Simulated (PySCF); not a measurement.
# CH₇BGaN: NMR shifts and electronic excitations at several levels of theory, part 2 of 2

PySCF 2.14.0. Atoms count from 0.

### Step 9. Shielding tensors: PBE0/pcSseg-0

The job: settings as JSON, then the geometry in Å.

```
{"job": {"kind": "nmr", "xc": "PBE0", "basis": "pcSseg-0", "pop": true}, "charge": 0, "multiplicity": 1}
B     -0.431316     0.661490     1.325096
N     -0.040504     0.062304     0.116387
C     -1.029093    -0.278086    -0.899182
Ga     1.767801    -0.302269    -0.156350
H     -1.602517     0.907406     1.532486
H      0.411939     0.929179     2.153739
H     -0.550972    -0.674738    -1.808161
H     -1.733192    -1.043515    -0.534605
H     -1.621192     0.603545    -1.191848
H      2.766596     0.104951     0.967228
H      2.098242    -0.995094    -1.523942
```

With the program's defaults for keys left out, this is: GIAO PBE0/pcSseg-0 NMR shielding, non-relativistic, gas phase.

Standard output:

```text
coarse grid: 40200 points
cycle   1  E = -2043.8676688569  dE = -8.901e-01  |g| = 2.909e-01  |ddm| = 3.079e+00
cycle   2  E = -2043.8519439147  dE =  1.572e-02  |g| = 3.961e-01  |ddm| = 7.199e-01
cycle   3  E = -2043.8885903093  dE = -3.665e-02  |g| = 7.890e-02  |ddm| = 4.383e-01
cycle   4  E = -2043.8899827268  dE = -1.392e-03  |g| = 1.540e-02  |ddm| = 8.681e-02
cycle   5  E = -2043.8900540355  dE = -7.131e-05  |g| = 2.618e-03  |ddm| = 2.112e-02
cycle   6  E = -2043.8900559408  dE = -1.905e-06  |g| = 6.372e-04  |ddm| = 4.196e-03
final grid: 84304 points
cycle   7  E = -2043.8900412734  dE =  2.027e-09  |g| = 6.734e-04  |ddm| = 1.425e-03
cycle   8  E = -2043.8900412230  dE =  5.041e-08  |g| = 8.051e-04  |ddm| = 1.417e-03
cycle   9  E = -2043.8900413857  dE = -1.627e-07  |g| = 1.344e-04  |ddm| = 8.132e-04
cycle  10  E = -2043.8900413896  dE = -3.813e-09  |g| = 1.005e-05  |ddm| = 1.078e-04
cycle  11  E = -2043.8900413896  dE = -3.638e-11  |g| = 6.139e-07  |ddm| = 1.547e-05
converged SCF energy = -2043.8900413896

GIAO shielding tensors (ppm)
atom      isotropic    diamagn.    paramagn.     s11        s22        s33       span
  0 B       55.979     195.667    -139.688     23.294     32.309    112.334     89.040
  1 N       81.623     320.276    -238.652    -95.534     69.965    270.438    365.973
  2 C      148.187     244.979     -96.792    123.153    131.108    190.300     67.147
  3 Ga    1435.161    2631.919   -1196.757   1306.097   1478.585   1520.801    214.704
  4 H       26.102      29.870      -3.768     23.888     26.490     27.927      4.038
  5 H       26.314      30.341      -4.028     23.708     25.606     29.627      5.918
  6 H       29.338      29.604      -0.266     24.321     29.138     34.555     10.235
  7 H       29.172      29.024       0.148     24.971     27.230     35.316     10.345
  8 H       29.167      29.107       0.061     24.971     27.381     35.151     10.180
  9 H       26.314      29.394      -3.080     21.109     21.500     36.333     15.224
 10 H       26.190      29.279      -3.089     21.120     21.722     35.728     14.608
```

Run time: 7.8 s. Hardware: 1 thread of Intel Xeon Platinum 8259CL at 2.50GHz, shared host; peak memory 0.47 GiB.

In short: δ C2 45.3, B0 48.9, N1 184.4, Ga3 479, H4 6.62, H9 6.58 ppm (means over like atoms).

### Step 10. TDDFT and polarisability: HF/def2-SVPD

Settings changed since step 9:

```diff
@@ -1,2 +1,2 @@
-{"job": {"kind": "nmr", "xc": "PBE0", "basis": "pcSseg-0", "pop": true}, "charge": 0, "multiplicity": 1}
+{"job": {"kind": "uv", "xc": "HF", "basis": "def2-SVPD", "ip": true}, "charge": 0, "multiplicity": 1}
 B     -0.431316     0.661490     1.325096
```

Level: TDDFT HF/def2-SVPD, vertical, gas phase, core orbitals frozen in the response.

Standard output:

```text
final grid: 84304 points
cycle   1  E = -2043.9626681339  dE = -3.092e-01  |g| = 3.841e-01  |ddm| = 4.277e+00
cycle   2  E = -2044.0108267176  dE = -4.816e-02  |g| = 1.675e-01  |ddm| = 9.962e-01
cycle   3  E = -2044.0162869600  dE = -5.460e-03  |g| = 6.719e-02  |ddm| = 3.445e-01
cycle   4  E = -2044.0173271953  dE = -1.040e-03  |g| = 9.135e-03  |ddm| = 1.530e-01
cycle   5  E = -2044.0173566148  dE = -2.942e-05  |g| = 2.770e-03  |ddm| = 2.127e-02
cycle   6  E = -2044.0173602466  dE = -3.632e-06  |g| = 7.401e-04  |ddm| = 6.581e-03
cycle   7  E = -2044.0173605656  dE = -3.190e-07  |g| = 2.862e-04  |ddm| = 2.131e-03
cycle   8  E = -2044.0173606129  dE = -4.731e-08  |g| = 9.483e-05  |ddm| = 8.912e-04
cycle   9  E = -2044.0173606197  dE = -6.776e-09  |g| = 1.856e-05  |ddm| = 3.198e-04
cycle  10  E = -2044.0173606201  dE = -3.661e-10  |g| = 4.463e-06  |ddm| = 7.521e-05
converged SCF energy = -2044.0173606201

Static polarisability (au): isotropic 59.957, principal 46.200 65.907 67.766

Singlet excitations
state   eV       nm        f      main configurations
  1   6.7673    183.2   0.00208   H-1->L 0.55, H-2->L 0.37
  2   7.0364    176.2   0.11852   H->L 0.90
  3   7.3001    169.8   0.01182   H-2->L 0.34, H-1->L+3 0.23, H-1->L 0.13
  4   7.6400    162.3   0.00789   H-1->L+3 0.23, H-2->L 0.19, H-1->L 0.14
  5   7.8760    157.4   0.14272   H->L+3 0.74
  6   8.0684    153.7   0.03290   H->L+2 0.30, H->L+1 0.30, H->L+4 0.13
  7   8.9881    137.9   0.00365   H->L+1 0.21, H-3->L+3 0.17, H->L+5 0.14
  8   9.0693    136.7   0.10476   H-1->L+1 0.37, H-2->L+1 0.23, H-2->L+2 0.10
  9   9.1304    135.8   0.05876   H-3->L+3 0.19, H->L+5 0.15, H->L+1 0.13
 10   9.1859    135.0   0.01766   H-1->L+2 0.39, H-1->L+1 0.23

Triplet excitations (Tamm-Dancoff, eV): 5.9447 5.9604 6.2863 6.5326
Vertical ionisation energy (delta-SCF) = 8.5662 eV
```

It took 21 s on 1 thread of Intel Xeon Platinum 8259CL at 2.50GHz, shared host; peak memory 0.78 GiB.

Frontier orbitals and where they lie:

```tsv
orbital	eV	atoms
HOMO−3	-13.07	B0 24 %, H5 16 %, N1 16 %
HOMO−2	-11.96	Ga3 31 %, H9 28 %, N1 13 %
HOMO−1	-11.50	Ga3 20 %, B0 20 %, H10 18 %
HOMO	-10.79	N1 55 %, C2 14 %, B0 13 %
LUMO	1.41	Ga3 65 %, H10 10 %, H9 9 %
LUMO+1	1.64	Ga3 82 %, B0 6 %, H10 4 %
LUMO+2	2.45	B0 52 %, Ga3 24 %, H4 4 %
```

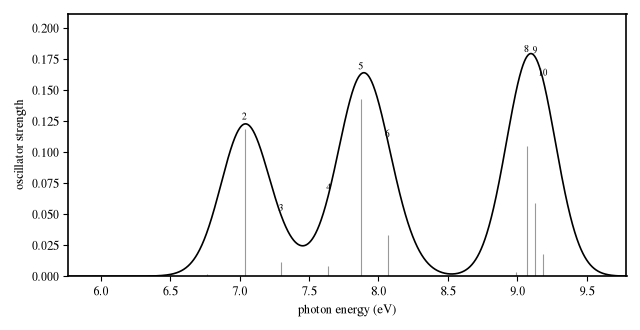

Absorption spectrum from the 10 singlet states computed; above the last one it falls off for lack of states. Lines are broadened to a width of 0.40 eV (Gaussian).

Further results of this job:

```tsv
property	computed
dipole moment (D)	1.41
polarisability (Å³)	8.88
HOMO–LUMO gap (eV)	12.20
−ε(HOMO) (eV)	10.79
```

### Step 11. Excited states and response: LDA/def2-SVPD

Settings changed since step 10:

```diff
@@ -1,2 +1,2 @@
-{"job": {"kind": "uv", "xc": "HF", "basis": "def2-SVPD", "ip": true}, "charge": 0, "multiplicity": 1}
+{"job": {"kind": "uv", "xc": "LDA", "basis": "def2-SVPD", "ip": true}, "charge": 0, "multiplicity": 1}
 B     -0.431316     0.661490     1.325096
```

Level: TDDFT LDA/def2-SVPD, vertical, gas phase, core orbitals frozen in the response.

Standard output:

```text
coarse grid: 40200 points
cycle   1  E = -2042.1886574424  dE = -4.341e-01  |g| = 8.632e-01  |ddm| = 5.076e+00
cycle   2  E = -2041.7108358982  dE =  4.778e-01  |g| = 1.711e+00  |ddm| = 3.489e+00
cycle   3  E = -2042.2560025570  dE = -5.452e-01  |g| = 4.410e-01  |ddm| = 2.843e+00
cycle   4  E = -2042.2990412196  dE = -4.304e-02  |g| = 8.093e-02  |ddm| = 4.639e-01
cycle   5  E = -2042.3003102542  dE = -1.269e-03  |g| = 3.931e-02  |ddm| = 2.286e-01
cycle   6  E = -2042.3008346868  dE = -5.244e-04  |g| = 8.823e-03  |ddm| = 8.851e-02
cycle   7  E = -2042.3008563164  dE = -2.163e-05  |g| = 2.128e-03  |ddm| = 2.308e-02
cycle   8  E = -2042.3008575996  dE = -1.283e-06  |g| = 5.764e-04  |ddm| = 3.785e-03
final grid: 84304 points
cycle   9  E = -2042.3008816293  dE =  1.523e-07  |g| = 1.041e-03  |ddm| = 4.803e-03
cycle  10  E = -2042.3008806118  dE =  1.017e-06  |g| = 2.266e-03  |ddm| = 3.186e-03
cycle  11  E = -2042.3008818606  dE = -1.249e-06  |g| = 4.325e-04  |ddm| = 2.329e-03
cycle  12  E = -2042.3008819004  dE = -3.976e-08  |g| = 2.112e-05  |ddm| = 4.135e-04
cycle  13  E = -2042.3008819005  dE = -1.382e-10  |g| = 4.199e-06  |ddm| = 4.144e-05
converged SCF energy = -2042.3008819005

Static polarisability (au): isotropic 70.649, principal 50.636 77.136 84.175

Singlet excitations
state   eV       nm        f      main configurations
  1   4.4852    276.4   0.00209   H-1->L 0.98
  2   4.8017    258.2   0.08971   H->L 0.96
  3   5.2288    237.1   0.00113   H-2->L 0.99
  4   5.7245    216.6   0.00597   H-3->L 0.95
  5   5.8870    210.6   0.00010   H-1->L+1 0.93
  6   6.4400    192.5   0.00210   H-2->L+1 0.96
  7   6.5302    189.9   0.12362   H->L+1 0.82
  8   6.6294    187.0   0.01390   H->L+2 0.95
  9   6.7352    184.1   0.00576   H->L+3 0.98
 10   6.7955    182.5   0.05560   H-1->L+3 0.60, H-1->L+2 0.34

Triplet excitations (Tamm-Dancoff, eV): 4.2149 4.3319 4.9150 5.2259
Vertical ionisation energy (delta-SCF) = 9.9151 eV
Vertical electron affinity (delta-SCF) = 0.1269 eV
```

Run time: 82 s. Hardware: 1 thread of Intel Xeon Platinum 8259CL at 2.50GHz, shared host; peak memory 0.58 GiB.

Key values: HOMO -6.92 eV, LUMO -2.54 eV; lowest singlet 4.49 eV.

### Step 12. Excited states and response: PBE/def2-SVPD

Settings changed since step 11:

```diff
@@ -1,2 +1,2 @@
-{"job": {"kind": "uv", "xc": "LDA", "basis": "def2-SVPD", "ip": true}, "charge": 0, "multiplicity": 1}
+{"job": {"kind": "uv", "xc": "PBE", "basis": "def2-SVPD", "ip": true}, "charge": 0, "multiplicity": 1}
 B     -0.431316     0.661490     1.325096
```

With the program's defaults for keys left out, this is: TDDFT PBE/def2-SVPD, vertical, gas phase, core orbitals frozen in the response.

Standard output:

```text
coarse grid: 40200 points
cycle   1  E = -2045.8855969042  dE = -4.390e-01  |g| = 8.131e-01  |ddm| = 5.018e+00
cycle   2  E = -2045.4655270574  dE =  4.201e-01  |g| = 1.607e+00  |ddm| = 3.681e+00
cycle   3  E = -2045.9547529825  dE = -4.892e-01  |g| = 3.932e-01  |ddm| = 2.821e+00
cycle   4  E = -2045.9893909857  dE = -3.464e-02  |g| = 7.355e-02  |ddm| = 4.354e-01
cycle   5  E = -2045.9904411608  dE = -1.050e-03  |g| = 3.145e-02  |ddm| = 1.923e-01
cycle   6  E = -2045.9907714744  dE = -3.303e-04  |g| = 7.575e-03  |ddm| = 7.342e-02
cycle   7  E = -2045.9907875607  dE = -1.609e-05  |g| = 1.579e-03  |ddm| = 1.822e-02
cycle   8  E = -2045.9907882579  dE = -6.973e-07  |g| = 4.683e-04  |ddm| = 2.964e-03
final grid: 84304 points
cycle   9  E = -2045.9908153374  dE =  6.665e-08  |g| = 7.976e-04  |ddm| = 5.359e-03
cycle  10  E = -2045.9908148184  dE =  5.190e-07  |g| = 1.630e-03  |ddm| = 2.396e-03
cycle  11  E = -2045.9908154777  dE = -6.592e-07  |g| = 3.293e-04  |ddm| = 1.732e-03
cycle  12  E = -2045.9908155013  dE = -2.362e-08  |g| = 1.696e-05  |ddm| = 3.238e-04
cycle  13  E = -2045.9908155014  dE = -9.732e-11  |g| = 3.082e-06  |ddm| = 3.061e-05
converged SCF energy = -2045.9908155014

Static polarisability (au): isotropic 69.243, principal 49.848 75.513 82.368

Singlet excitations
state   eV       nm        f      main configurations
  1   4.6922    264.2   0.00233   H-1->L 0.99
  2   4.8726    254.5   0.09041   H->L 0.98
  3   5.3965    229.7   0.00097   H-2->L 0.99
  4   5.8920    210.4   0.00553   H-3->L 0.97
  5   6.0546    204.8   0.00030   H-1->L+1 0.96
  6   6.5584    189.0   0.10200   H->L+1 0.71, H->L+2 0.09, H-2->L+1 0.09
  7   6.5999    187.9   0.02582   H-2->L+1 0.65, H->L+2 0.16, H->L+1 0.14
  8   6.6174    187.4   0.01185   H->L+2 0.71, H-2->L+1 0.25
  9   6.6785    185.6   0.00862   H->L+3 0.97
 10   6.8562    180.8   0.02969   H-1->L+3 0.88, H-1->L+2 0.11

Triplet excitations (Tamm-Dancoff, eV): 4.2549 4.5040 5.0290 5.1299
Vertical ionisation energy (delta-SCF) = 9.8647 eV
Vertical electron affinity (delta-SCF) = -0.0304 eV
```

Wall time 2.1 min (1 thread of Intel Xeon Platinum 8259CL at 2.50GHz, shared host); peak memory 0.6 GiB.

Key values: HOMO -6.76 eV, LUMO -2.28 eV; lowest singlet 4.69 eV.

### Step 13. Side by side: NMR shifts

Shifts (ppm), means over like atoms, with basis size and wall time:

```tsv
run	C2	H9	H4	H6	B0	N1	Ga3	functions	time
PBE0/6-31G*	41.3	6.36	5.76	3.25	44.1	169.6	383	88	11 s
PBE0/def2-SVP	40.4	5.81	5.62	3.16	46.0	182.0	408	109	13 s
PBE0/def2-TZVP	41.8	5.89	5.65	3.27	46.6	193.3	438	183	26 s
PBE0/cc-pVDZ	41.7	5.89	5.65	3.28	46.7	188.4	396	104	13 s
PBE0/cc-pVTZ	41.7	5.76	5.51	3.30	46.1	192.2	416	231	37 s
PBE0/aug-cc-pVDZ	40.1	6.00	5.71	3.38	46.0	182.2	399	168	23 s
PBE0/pcSseg-0	45.3	6.58	6.62	3.61	48.9	184.4	479	66	7.8 s
```

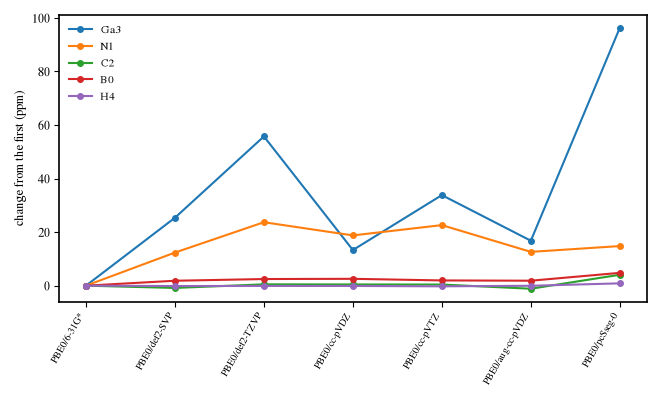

How five of the tabulated atoms move from run to run.

### Step 14. Side by side: electronic excitations

Excitations and ground-state properties, with basis size and wall time:

```tsv
run	lowest singlet (eV)	brightest (eV)	f	gap (eV)	α (Å³)	μ (D)	functions	time
HF/def2-SVPD	6.77	7.88	0.143	12.20	8.88	1.41	154	21 s
LDA/def2-SVPD	4.49	6.53	0.124	4.38	10.47	1.65	154	82 s
PBE/def2-SVPD	4.69	6.56	0.102	4.48	10.26	1.62	154	2.1 min
```

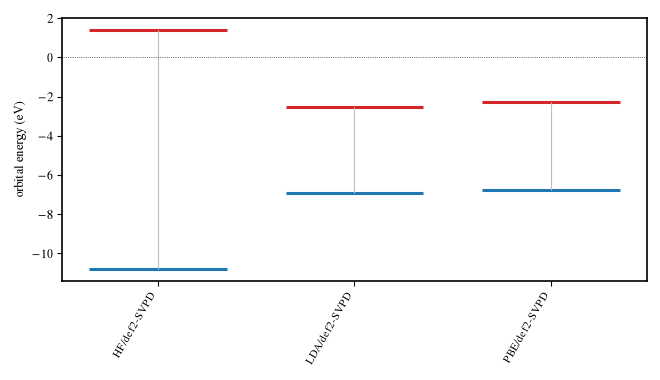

HOMO (blue) and LUMO (red) run by run.

### Step 15. Summary of results

The summary covers parts 1 to 2.

| quantity | value |
| --- | --- |
| rotational constants (main isotopes) | 9.09, 3.12, 2.36 GHz |
| ¹³C shifts against TMS (PBE0/6-31G*) | 41.3 ppm |
| ¹H shifts against TMS (PBE0/6-31G*, means over atoms taken as alike) | 6.36, 5.76, 3.25 ppm |
| ¹¹B shifts against BF3·OEt2 (PBE0/6-31G*) | 44.1 ppm |
| ¹⁵N shifts against NH3 (PBE0/6-31G*) | 169.6 ppm |
| ⁷¹Ga shifts against GaH4- (PBE0/6-31G*) | 383 ppm |
| lowest singlet (HF/def2-SVPD) | 6.77 eV (183 nm), f = 0.002 |
| brightest single state of those computed | state 5, 7.88 eV, f = 0.143 |
| lowest triplet | 5.94 eV |
| vertical ionisation energy (ΔSCF) | 8.57 eV |
| range of the shift of Ga3 | 383 to 479 ppm |
| range of the lowest singlet | 4.49 to 6.77 eV |

In words: Single values in the summary come from the first run of each kind that ended normally (PBE0/6-31G*; HF/def2-SVPD), which need not be the best level. The optimisation took 6 steps and gained 0.146 eV; among the close pairs (by a distance rule), N1–Ga3 changed most, from 1.921 to 1.865 Å. At PBE0/6-31G*: Shielding is most anisotropic at N1 (span 327 ppm, paramagnetic term -216 ppm). The lowest singlet, at 6.77 eV, is HOMO−1→LUMO 0.55, HOMO−2→LUMO 0.37 and is weak; of the 10 states computed, the strongest absorption comes from state 5 at 7.88 eV. The lowest triplet lies 0.82 eV below the lowest singlet (triplets in Tamm-Dancoff, singlets in full TDDFT). At HF/def2-SVPD, the highest states lie near or above the ionisation energy, where they hang on the basis. ΔSCF puts the ionisation energy at 8.57 eV, 2.22 eV below −ε(HOMO). In ppm, Ga3 moves most: its shift spreads over 96 ppm, from 383 (PBE0/6-31G*) to 479 (PBE0/pcSseg-0). Part of that comes from the computed reference. The lowest singlet runs from 4.49 eV (LDA/def2-SVPD) to 6.77 eV (HF/def2-SVPD), while the orbital gap spans 4.38 to 12.20 eV: the excitation energy moves far less from run to run than the orbital gap does. The lowest state need not be the same one in every run. Spin-orbit coupling is left out, which matters for shieldings and couplings at and beside the heavy atoms.
